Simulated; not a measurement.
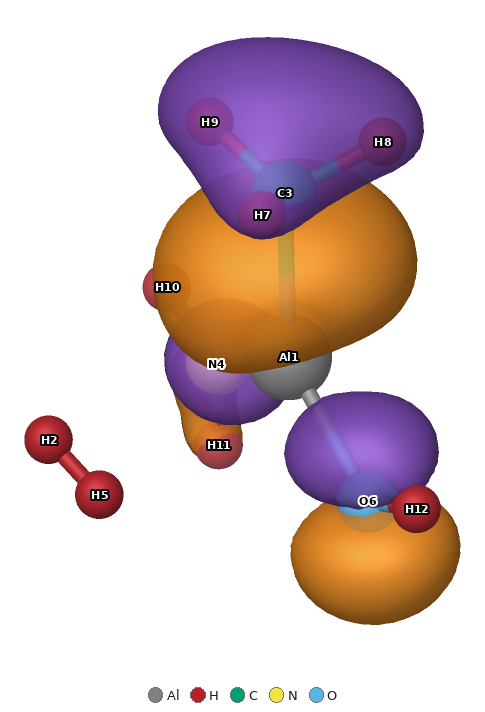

*CH₆AlNO···H₂. The HOMO−1 at ±0.1 Å⁻³ᐟ² (orange and purple are the two phases), seen at an oblique angle.*

The product side of a reaction path; geometry: PBE0-D4/def2-TZVP.

Method: RKS PBE0-D4/def2-TZVPP.

The calculation's input:

```
crystal:
  periodic: [false, false, false]
  atoms:
    - {symbol: Al, position_ang: [-0.381425, 0.372850, 0.140809]}
    - {symbol: H, position_ang: [1.626074, -0.280203, -1.811227]}
    - {symbol: C, position_ang: [0.465564, -0.928175, 1.315613]}
    - {symbol: N, position_ang: [-1.750170, -0.054388, -0.888818]}
    - {symbol: H, position_ang: [1.668057, 0.459064, -1.700304]}
    - {symbol: O, position_ang: [0.079801, 2.012807, 0.075872]}
    - {symbol: H, position_ang: [1.555836, -0.842559, 1.294926]}
    - {symbol: H, position_ang: [0.154263, -0.787043, 2.355456]}
    - {symbol: H, position_ang: [0.208390, -1.954022, 1.037697]}
    - {symbol: H, position_ang: [-2.153383, -0.973236, -0.959471]}
    - {symbol: H, position_ang: [-2.238176, 0.591102, -1.487599]}
    - {symbol: H, position_ang: [0.765168, 2.383804, 0.626945]}
basis:
  gaussian: {orbitals: def2-TZVPP}
hamiltonian: {xc: pbe0, dispersion: d4}
output: {orbitals: {seedname: orbitals}}
```

Run with:

```sh
dft run in.yaml --threads 4 --pin off --events-out ev --progress --plain --max-ram 9574MiB
```

### What is the character of this orbital?

Its weight (Hirshfeld) is mainly on C3 (about 45 %), O6 (about 20 %) and Al1 (about 15 %). Its energy is −8.11 eV.

Timing: the PBE0-D4/def2-TZVPP run behind this (12 atoms in its input) needed 3.7 s on 4 threads of Arm Neoverse N1. The host was shared, so the time is rough. The program was a development build.
